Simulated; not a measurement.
## Si₂NH₅OF₂: molecular dynamics (part 5 of 5)

The same run, continued: Si₂NH₅OF₂; RKS PBE0-D4/6-31G. It belongs to a series of runs on one base structure; here: dynamics from the start.

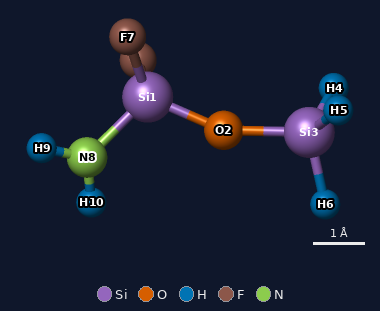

Figure 1. The geometry at step 255 of the log (ball-and-stick view, seen on its broad side; atoms are numbered from 1 in the order of the input).

### Trajectory as extended XYZ, continued
```
11
Properties=species:S:1:pos:R:3:forces:R:3 step=206 time_fs=103.0 energy=-24791.95599 temperature=131.1
Si   -0.2814    0.0979   -0.1882   -0.1464   0.3036   0.2004
O    -0.8625   -0.0505    1.3526   -0.3318  -0.3947  -0.0794
Si   -1.2073   -0.7261    2.8973    0.4964  -0.8088  -0.3946
H    -1.6306   -2.2507    2.7718    0.1590   1.2556   0.0910
H     0.1316   -0.6432    3.5805   -0.1742  -0.1193   0.2343
H    -2.2111    0.1367    3.6150   -0.0403  -0.1662  -0.1736
F     1.3810    0.0641   -0.2551    0.2380  -0.0518   0.0269
N    -0.8071    1.5834   -0.8568   -0.5037   0.3436   0.2603
H    -0.2183    2.2901   -1.2771   -0.1842  -0.3414   0.0072
H    -1.7684    1.8565   -0.6605    0.5053   0.1295  -0.2665
F    -0.7573   -1.2260   -1.0900   -0.0180  -0.1503   0.0941
11
Properties=species:S:1:pos:R:3:forces:R:3 step=210 time_fs=105.0 energy=-24791.97468 temperature=143.7
Si   -0.2778    0.0986   -0.1857   -0.4802   0.0516   0.0927
O    -0.8667   -0.0470    1.3547   -0.3068  -0.4246  -0.1001
Si   -1.2063   -0.7313    2.8992    0.6569  -0.6785  -0.4121
H    -1.6148   -2.2419    2.7741    0.1443   1.0395   0.0622
H     0.1401   -0.6164    3.5687   -0.2248  -0.1549   0.2483
H    -2.2267    0.0863    3.6347   -0.0769  -0.0471  -0.1677
F     1.3836    0.0715   -0.2626    0.2348  -0.0574   0.0429
N    -0.8133    1.5773   -0.8562   -0.3714   0.1072   0.3278
H    -0.2172    2.2682   -1.2660    0.1593   0.0467  -0.2483
H    -1.7619    1.8757   -0.6784    0.1560   0.0637  -0.1312
F    -0.7639   -1.2255   -1.1006    0.1088   0.0539   0.2855
11
Properties=species:S:1:pos:R:3:forces:R:3 step=215 time_fs=107.5 energy=-24791.99690 temperature=165.8
Si   -0.2753    0.0998   -0.1826   -0.8276  -0.2229  -0.0189
O    -0.8731   -0.0443    1.3564   -0.2350  -0.4641  -0.1061
Si   -1.2032   -0.7394    2.9008    0.8525   0.3160  -0.3656
H    -1.5878   -2.1779    2.7786   -0.0787  -0.0930  -0.0591
H     0.1354   -0.5896    3.5689   -0.1586  -0.1653   0.2852
H    -2.2495    0.0223    3.6513   -0.0918   0.0970  -0.1614
F     1.3873    0.0809   -0.2713    0.1560  -0.0563   0.0592
N    -0.8235    1.5705   -0.8549    0.3140   0.0036   0.1744
H    -0.2062    2.2380   -1.2634    0.2916   0.2165  -0.3632
H    -1.7513    1.9018   -0.7087   -0.4809   0.0975   0.0595
F    -0.7724   -1.2247   -1.1133    0.2584   0.2709   0.4961
11
Properties=species:S:1:pos:R:3:forces:R:3 step=219 time_fs=109.5 energy=-24791.94539 temperature=130.4
Si   -0.2750    0.1001   -0.1801   -1.0089  -0.3745  -0.1087
O    -0.8790   -0.0431    1.3570   -0.1597  -0.5023  -0.0661
Si   -1.1992   -0.7458    2.9018    0.8522   1.4015  -0.2957
H    -1.5701   -2.1271    2.7791   -0.3096  -1.2665  -0.1854
H     0.1203   -0.5732    3.5796    0.0045  -0.1494   0.3377
H    -2.2723   -0.0255    3.6596   -0.0404   0.1665  -0.1909
F     1.3903    0.0881   -0.2779    0.0440  -0.0574   0.0762
N    -0.8312    1.5658   -0.8530    0.5409   0.6452  -0.1434
H    -0.1850    2.2195   -1.2722   -0.1485  -0.1407  -0.1137
H    -1.7592    1.9269   -0.7312   -0.1306  -0.1139   0.0609
F    -0.7788   -1.2234   -1.1227    0.3560   0.3914   0.6291
11
Properties=species:S:1:pos:R:3:forces:R:3 step=224 time_fs=112.0 energy=-24791.92403 temperature=105.1
Si   -0.2768    0.1007   -0.1767   -1.0654  -0.4936  -0.2538
O    -0.8875   -0.0428    1.3573   -0.0534  -0.5246   0.0142
Si   -1.1924   -0.7509    2.9020    0.4917   1.3482  -0.2426
H    -1.5624   -2.1321    2.7721   -0.2205  -1.2913  -0.2066
H     0.1020   -0.5602    3.6079    0.1240  -0.1252   0.3257
H    -2.3024   -0.0771    3.6598    0.0487   0.2074  -0.2409
F     1.3940    0.0966   -0.2862   -0.1562  -0.0610   0.1111
N    -0.8382    1.5623   -0.8517    0.3842   1.0240  -0.2820
H    -0.1655    2.1876   -1.2867   -0.3937  -0.1896  -0.0188
H    -1.7710    1.9503   -0.7565    0.4017  -0.3732   0.0481
F    -0.7855   -1.2209   -1.1312    0.4388   0.4789   0.7455
11
Properties=species:S:1:pos:R:3:forces:R:3 step=228 time_fs=114.0 energy=-24791.96389 temperature=126.9
Si   -0.2796    0.1005   -0.1740   -1.0125  -0.4772  -0.3910
O    -0.8945   -0.0443    1.3576    0.0421  -0.5137   0.0688
Si   -1.1865   -0.7527    2.9026    0.0510   0.2671  -0.2631
H    -1.5646   -2.1857    2.7592    0.1007  -0.2542  -0.0981
H     0.0906   -0.5568    3.6410    0.1161  -0.1104   0.2415
H    -2.3241   -0.1081    3.6503    0.0992   0.2161  -0.2606
F     1.3963    0.1035   -0.2926   -0.3322  -0.0696   0.1466
N    -0.8425    1.5621   -0.8517    0.5596   0.5217  -0.1338
H    -0.1660    2.1578   -1.2995   -0.1291   0.1477  -0.2190
H    -1.7661    1.9527   -0.7752    0.0316  -0.2288   0.1097
F    -0.7898   -1.2181   -1.1363    0.4735   0.5013   0.7990
11
Properties=species:S:1:pos:R:3:forces:R:3 step=233 time_fs=116.5 energy=-24791.94060 temperature=115.4
Si   -0.2851    0.0995   -0.1713   -0.8139  -0.3325  -0.5398
O    -0.9027   -0.0483    1.3579    0.1616  -0.4757   0.1066
Si   -1.1786   -0.7544    2.9031   -0.2432  -0.8905  -0.2304
H    -1.5596   -2.2626    2.7357    0.4018   0.8657   0.0577
H     0.0843   -0.5590    3.6898   -0.0485  -0.0997   0.0422
H    -2.3484   -0.1350    3.6238    0.1376   0.2050  -0.2430
F     1.3977    0.1118   -0.3004   -0.5499  -0.0932   0.1936
N    -0.8458    1.5637   -0.8520    0.9153   0.0186  -0.0254
H    -0.1735    2.1316   -1.3279    0.0544   0.3364  -0.3336
H    -1.7610    1.9474   -0.7930   -0.4893   0.0078   0.1648
F    -0.7941   -1.2130   -1.1409    0.4740   0.4582   0.8074
11
Properties=species:S:1:pos:R:3:forces:R:3 step=237 time_fs=118.5 energy=-24791.93579 temperature=115.4
Si   -0.2906    0.0981   -0.1703   -0.5640  -0.1251  -0.5784
O    -0.9089   -0.0525    1.3580    0.2663  -0.4318   0.0725
Si   -1.1720   -0.7572    2.9022   -0.2602  -1.1991  -0.1332
H    -1.5384   -2.2906    2.7191    0.4505   1.1325   0.1237
H     0.0777   -0.5628    3.7318   -0.1868  -0.0832  -0.1309
H    -2.3630   -0.1475    3.5917    0.1315   0.1924  -0.1894
F     1.3971    0.1186   -0.3064   -0.6902  -0.1260   0.2306
N    -0.8457    1.5653   -0.8528    0.7642   0.3497  -0.2161
H    -0.1783    2.1264   -1.3633   -0.2525   0.0559  -0.0618
H    -1.7734    1.9414   -0.8007   -0.0901  -0.1035   0.1351
F    -0.7962   -1.2070   -1.1424    0.4313   0.3381   0.7477
11
Properties=species:S:1:pos:R:3:forces:R:3 step=242 time_fs=121.0 energy=-24791.98745 temperature=152.6
Si   -0.2984    0.0961   -0.1703   -0.1978   0.2421  -0.5255
O    -0.9158   -0.0597    1.3573    0.3970  -0.3579  -0.0396
Si   -1.1642   -0.7632    2.9009   -0.1601  -0.8636  -0.0078
H    -1.4879   -2.2699    2.7053    0.3171   0.7250   0.1197
H     0.0617   -0.5657    3.7790   -0.2612  -0.0402  -0.2722
H    -2.3781   -0.1544    3.5401    0.0937   0.1699  -0.0843
F     1.3945    0.1258   -0.3123   -0.8214  -0.1730   0.2676
N    -0.8433    1.5692   -0.8553    0.4092   0.5508  -0.3457
H    -0.1954    2.1253   -1.4099   -0.4500  -0.1846   0.2046
H    -1.7893    1.9249   -0.8030    0.3401  -0.1714   0.0901
F    -0.7975   -1.1983   -1.1416    0.3334   0.1030   0.5932
11
Properties=species:S:1:pos:R:3:forces:R:3 step=246 time_fs=123.0 energy=-24792.02468 temperature=179.4
Si   -0.3044    0.0948   -0.1709    0.0563   0.5793  -0.4191
O    -0.9209   -0.0671    1.3567    0.5165  -0.2737  -0.1999
Si   -1.1579   -0.7694    2.8996   -0.0976  -0.0690   0.0675
H    -1.4339   -2.2248    2.7006    0.0875  -0.1626   0.0331
H     0.0378   -0.5719    3.8093   -0.1577   0.0335  -0.2634
H    -2.3846   -0.1515    3.4931    0.0329   0.1386   0.0200
F     1.3908    0.1314   -0.3159   -0.8686  -0.2086   0.2880
N    -0.8414    1.5737   -0.8586    0.2280   0.0168  -0.0318
H    -0.2270    2.1178   -1.4409   -0.0531   0.0529  -0.0327
H    -1.7885    1.9052   -0.8016    0.0180   0.0090   0.1064
F    -0.7972   -1.1912   -1.1393    0.2377  -0.1163   0.4317
11
Properties=species:S:1:pos:R:3:forces:R:3 step=251 time_fs=125.5 energy=-24791.98254 temperature=149.4
Si   -0.3112    0.0946   -0.1722    0.3358   0.9412  -0.2589
O    -0.9255   -0.0777    1.3553    0.6458  -0.1539  -0.4107
Si   -1.1505   -0.7774    2.8976   -0.1415   0.9453   0.0812
H    -1.3620   -2.1857    2.6960   -0.1691  -1.2643  -0.0876
H     0.0036   -0.5772    3.8351    0.0768   0.1439  -0.1378
H    -2.3891   -0.1409    3.4335   -0.0418   0.0571   0.1391
F     1.3840    0.1379   -0.3199   -0.8463  -0.2488   0.3053
N    -0.8382    1.5796   -0.8627    0.1087  -0.3817   0.2097
H    -0.2656    2.1113   -1.4861    0.2028   0.1549  -0.1668
H    -1.7868    1.8843   -0.7888   -0.2836   0.1995   0.1124
F    -0.7953   -1.1828   -1.1356    0.1124  -0.3933   0.2141
11
Properties=species:S:1:pos:R:3:forces:R:3 step=255 time_fs=127.5 energy=-24791.97624 temperature=143.7
Si   -0.3158    0.0964   -0.1736    0.5070   1.0744  -0.1369
O    -0.9276   -0.0870    1.3535    0.7178  -0.0586  -0.5259
Si   -1.1451   -0.7829    2.8960   -0.3752   0.7904  -0.0479
H    -1.3062   -2.2045    2.6866   -0.2012  -1.0942  -0.0374
H    -0.0199   -0.5769    3.8504    0.2393   0.2193  -0.0272
H    -2.3958   -0.1304    3.3899   -0.0284  -0.0680   0.1912
F     1.3772    0.1421   -0.3222   -0.7693  -0.2695   0.3121
N    -0.8348    1.5832   -0.8645   -0.2953  -0.0318   0.0161
H    -0.2888    2.1115   -1.5275    0.0132  -0.1124   0.1391
H    -1.7965    1.8763   -0.7755    0.1655   0.1224   0.0547
F    -0.7935   -1.1771   -1.1322    0.0266  -0.5721   0.0620
11
Properties=species:S:1:pos:R:3:forces:R:3 step=260 time_fs=130.0 energy=-24791.97931 temperature=149.0
Si   -0.3205    0.1012   -0.1754    0.5981   1.0597  -0.0546
O    -0.9276   -0.0987    1.3497    0.7433   0.0318  -0.5404
Si   -1.1383   -0.7886    2.8942   -0.6226  -0.2520  -0.2478
H    -1.2435   -2.2777    2.6714   -0.1525   0.1143   0.1728
H    -0.0358   -0.5598    3.8670    0.2701   0.2367  -0.0119
H    -2.4071   -0.1197    3.3464    0.0704  -0.2575   0.2066
F     1.3662    0.1461   -0.3238   -0.5753  -0.2734   0.3073
N    -0.8317    1.5874   -0.8667   -0.6553   0.2042  -0.1013
H    -0.3157    2.1060   -1.5686   -0.0697  -0.2692   0.3509
H    -1.8021    1.8692   -0.7592    0.4442   0.1132  -0.0059
F    -0.7910   -1.1720   -1.1276   -0.0507  -0.7077  -0.0758
11
Properties=species:S:1:pos:R:3:forces:R:3 step=264 time_fs=132.0 energy=-24791.94837 temperature=123.8
Si   -0.3235    0.1065   -0.1772    0.5590   0.9637  -0.0398
O    -0.9258   -0.1079    1.3452    0.7111   0.0734  -0.4568
Si   -1.1338   -0.7933    2.8922   -0.5830  -0.8562  -0.2905
H    -1.2027   -2.3365    2.6661   -0.1447   0.8824   0.2940
H    -0.0379   -0.5357    3.8783    0.1600   0.1922  -0.1122
H    -2.4141   -0.1213    3.3229    0.1167  -0.3521   0.2106
F     1.3557    0.1485   -0.3242   -0.3511  -0.2633   0.2897
N    -0.8309    1.5910   -0.8689   -0.6486  -0.1310   0.2026
H    -0.3406    2.0912   -1.5871    0.2194  -0.0203   0.0188
H    -1.7919    1.8679   -0.7461    0.0490   0.2641   0.0318
F    -0.7898   -1.1689   -1.1244   -0.0878  -0.7529  -0.1482
11
Properties=species:S:1:pos:R:3:forces:R:3 step=269 time_fs=134.5 energy=-24791.93774 temperature=117.0
Si   -0.3258    0.1148   -0.1792    0.3373   0.7047  -0.0866
O    -0.9219   -0.1188    1.3380    0.6126   0.0851  -0.2376
Si   -1.1294   -0.8008    2.8893   -0.2827  -0.9226  -0.2199
H    -1.1592   -2.3647    2.6764   -0.1674   1.1146   0.3105
H    -0.0327   -0.4960    3.8864   -0.0487   0.1001  -0.2907
H    -2.4181   -0.1409    3.3081    0.0772  -0.3667   0.2178
F     1.3414    0.1511   -0.3241    0.0120  -0.2386   0.2496
N    -0.8325    1.5946   -0.8708   -0.4627  -0.2681   0.3103
H    -0.3627    2.0742   -1.6085    0.3834   0.1135  -0.1848
H    -1.7779    1.8827   -0.7287   -0.3735   0.3858   0.1045
F    -0.7894   -1.1671   -1.1211   -0.0876  -0.7078  -0.1734
11
Properties=species:S:1:pos:R:3:forces:R:3 step=273 time_fs=136.5 energy=-24791.99561 temperature=153.7
Si   -0.3269    0.1225   -0.1808    0.0423   0.4080  -0.1371
O    -0.9176   -0.1270    1.3315    0.5011   0.0702  -0.0125
Si   -1.1260   -0.8081    2.8867   -0.0280  -0.4177  -0.1757
H    -1.1308   -2.3401    2.6989   -0.1757   0.6683   0.2228
H    -0.0307   -0.4580    3.8810   -0.1349   0.0387  -0.3484
H    -2.4183   -0.1725    3.3069   -0.0254  -0.3032   0.2232
F     1.3304    0.1529   -0.3227    0.3353  -0.2107   0.2040
N    -0.8354    1.5966   -0.8717   -0.6939   0.2558  -0.0164
H    -0.3669    2.0650   -1.6307    0.1334  -0.0977   0.1651
H    -1.7799    1.9121   -0.7115    0.1019   0.1975   0.0299
F    -0.7895   -1.1671   -1.1188   -0.0560  -0.6092  -0.1549
11
Properties=species:S:1:pos:R:3:forces:R:3 step=278 time_fs=139.0 energy=-24792.03556 temperature=181.4
Si   -0.3276    0.1319   -0.1830   -0.4192   0.0495  -0.2226
O    -0.9114   -0.1363    1.3233    0.3331   0.0277   0.2834
Si   -1.1217   -0.8179    2.8831    0.1478   0.7795  -0.1924
H    -1.1038   -2.2808    2.7378   -0.1310  -0.5540   0.0363
H    -0.0348   -0.4078    3.8558   -0.0890   0.0118  -0.2655
H    -2.4194   -0.2313    3.3188   -0.1835  -0.1653   0.2125
F     1.3179    0.1548   -0.3200    0.7340  -0.1692   0.1369
N    -0.8434    1.6001   -0.8723   -0.7604   0.6309  -0.2245
H    -0.3677    2.0511   -1.6466   -0.0790  -0.1857   0.3865
H    -1.7766    1.9563   -0.6865    0.4387   0.0053  -0.0494
F    -0.7900   -1.1692   -1.1169    0.0084  -0.4305  -0.1011
11
Properties=species:S:1:pos:R:3:forces:R:3 step=282 time_fs=141.0 energy=-24792.03481 temperature=180.2
Si   -0.3288    0.1390   -0.1859   -0.7787  -0.1936  -0.2485
O    -0.9054   -0.1426    1.3181    0.1946  -0.0081   0.4619
Si   -1.1179   -0.8248    2.8799    0.0444   1.4285  -0.2851
H    -1.0886   -2.2580    2.7717   -0.0469  -1.2406  -0.0672
H    -0.0439   -0.3660    3.8242    0.0541   0.0326  -0.0965
H    -2.4285   -0.2897    3.3373   -0.2025  -0.0761   0.1511
F     1.3093    0.1556   -0.3175    0.9992  -0.1321   0.0809
N    -0.8527    1.6044   -0.8727   -0.3139   0.2764  -0.0492
H    -0.3704    2.0342   -1.6440    0.0496   0.0452   0.0650
H    -1.7558    1.9909   -0.6671   -0.0577   0.1497   0.0487
F    -0.7906   -1.1716   -1.1159    0.0578  -0.2820  -0.0611
11
Properties=species:S:1:pos:R:3:forces:R:3 step=287 time_fs=143.5 energy=-24792.06499 temperature=197.2
Si   -0.3310    0.1474   -0.1901   -1.1308  -0.4859  -0.2388
O    -0.8970   -0.1496    1.3139    0.0268  -0.0336   0.5936
Si   -1.1134   -0.8311    2.8759   -0.2377   0.9016  -0.3748
H    -1.0723   -2.2909    2.8096    0.0592  -0.7136  -0.0846
H    -0.0525   -0.3099    3.7802    0.1951   0.0471   0.1009
H    -2.4524   -0.3724    3.3689   -0.0228  -0.0141  -0.0069
F     1.3020    0.1563   -0.3139    1.1917  -0.0873   0.0207
N    -0.8649    1.6102   -0.8724    0.0355  -0.0106   0.0879
H    -0.3716    2.0159   -1.6406    0.1647   0.2558  -0.2455
H    -1.7315    2.0436   -0.6445   -0.4000   0.2292   0.1569
F    -0.7917   -1.1755   -1.1144    0.1183  -0.0885  -0.0094
11
Properties=species:S:1:pos:R:3:forces:R:3 step=291 time_fs=145.5 energy=-24792.06918 temperature=194.1
Si   -0.3337    0.1534   -0.1929   -1.2500  -0.7132  -0.2237
O    -0.8903   -0.1557    1.3122   -0.0924  -0.0294   0.6127
Si   -1.1103   -0.8351    2.8725   -0.3242  -0.0219  -0.2913
H    -1.0593   -2.3479    2.8362    0.1148   0.2434  -0.0911
H    -0.0498   -0.2654    3.7473    0.1642  -0.0049   0.1568
H    -2.4714   -0.4390    3.3922    0.1459   0.0417  -0.1317
F     1.2993    0.1567   -0.3114    1.1974  -0.0554  -0.0101
N    -0.8740    1.6142   -0.8718   -0.3082   0.4266   0.0500
H    -0.3677    2.0081   -1.6441    0.0044   0.2111  -0.1055
H    -1.7264    2.0941   -0.6232    0.1907  -0.1560   0.0028
F    -0.7920   -1.1791   -1.1133    0.1574   0.0581   0.0309
11
Properties=species:S:1:pos:R:3:forces:R:3 step=296 time_fs=148.0 energy=-24792.01155 temperature=146.9
Si   -0.3393    0.1594   -0.1969   -1.1252  -0.9181  -0.1636
O    -0.8825   -0.1638    1.3118   -0.2044   0.0117   0.4995
Si   -1.1062   -0.8406    2.8678   -0.2194  -0.6813  -0.0183
H    -1.0381   -2.4026    2.8649    0.1698   0.9560  -0.1361
H    -0.0416   -0.2115    3.7157   -0.0191  -0.1421   0.1186
H    -2.4882   -0.5204    3.4107    0.2738   0.1403  -0.2353
F     1.2997    0.1568   -0.3092    0.9926  -0.0195  -0.0291
N    -0.8859    1.6198   -0.8708   -0.1826   0.8023  -0.2483
H    -0.3645    2.0061   -1.6510   -0.2882   0.0516   0.2439
H    -1.7108    2.1458   -0.5967    0.4272  -0.3912  -0.0829
F    -0.7913   -1.1830   -1.1126    0.1755   0.1903   0.0517
11
Properties=species:S:1:pos:R:3:forces:R:3 step=300 time_fs=150.0 energy=-24791.99195 temperature=145.5
Si   -0.3456    0.1633   -0.1997   -0.8747  -0.9706  -0.1041
O    -0.8774   -0.1704    1.3131   -0.2605   0.0863   0.2794
Si   -1.1032   -0.8465    2.8635    0.0138  -0.7166   0.2225
H    -1.0146   -2.4112    2.8803    0.2159   0.9970  -0.1741
H    -0.0387   -0.1702    3.6969   -0.1888  -0.2709   0.0670
H    -2.4907   -0.5833    3.4157    0.2216   0.2440  -0.2476
F     1.3019    0.1567   -0.3078    0.7127   0.0074  -0.0321
N    -0.8960    1.6264   -0.8709    0.4028   0.2404  -0.2516
H    -0.3756    2.0068   -1.6484   -0.1732   0.1298   0.0506
H    -1.6830    2.1678   -0.5776   -0.2342  -0.0019   0.1458
F    -0.7898   -1.1853   -1.1121    0.1645   0.2552   0.0443
```

This output came from the following input.

### The input
```yaml
crystal:
  periodic: [false, false, false]
  atoms:
    - { symbol: Si, position_ang: [-0.243152, 0.067179, -0.156104] }
    - { symbol: O, position_ang: [-0.897711, 0.025631, 1.3478] }
    - { symbol: Si, position_ang: [-1.364503, -0.445559, 2.913527] }
    - { symbol: H, position_ang: [-2.53405, -1.380093, 2.813468] }
    - { symbol: H, position_ang: [-0.215893, -1.124926, 3.599923] }
    - { symbol: H, position_ang: [-1.756113, 0.79384, 3.661723] }
    - { symbol: F, position_ang: [1.419385, -0.115834, -0.083433] }
    - { symbol: "N", position_ang: [-0.710685, 1.527119, -0.917184] }
    - { symbol: H, position_ang: [-0.442604, 1.788138, -1.850318] }
    - { symbol: H, position_ang: [-1.287846, 2.192065, -0.430605] }
    - { symbol: F, position_ang: [-0.690527, -1.284761, -1.036299] }
basis:
  gaussian: { orbitals: "6-31G" }
hamiltonian:
  xc: pbe0
  dispersion: d4
md:
  timestep: 0.5
  n_steps: 300
  ensemble: nvt_langevin
  temperature: 300.0
  initial_velocities: maxwell_boltzmann
  seed: 576959
  friction: 0.001
```

Run as:
```bash
dft run input.yaml --threads 1 --pin off --max-ram 2048MiB --backend cpu --events-out ev --progress --plain --runs-dir out
```

### Summary

- outcome: finished
- mean temperature over the second half: 148 K
- trajectory: 300 steps, 150 fs
- ensemble: nvt_langevin
- temperature in the input: 300.0 K
- time step: 0.5 fs
- potential energy (last step): −24791.9920 eV
- mean-field energy (last step): −24791.7810 eV
- largest force (length of the vector) (last step): 1.311 eV/Å
- hardware: 1 thread of Arm Neoverse V2, 24 GiB of memory available, shared host
- wall time: 20 min
- peak memory: 0.16 GiB

### Notes

So short a trajectory is not equilibrated. The logged temperature at the start can lie below the typed one, since it is counted over all degrees of freedom. The mean temperature stays far from the 300 K of the thermostat over the second half: the run isn't equilibrated.
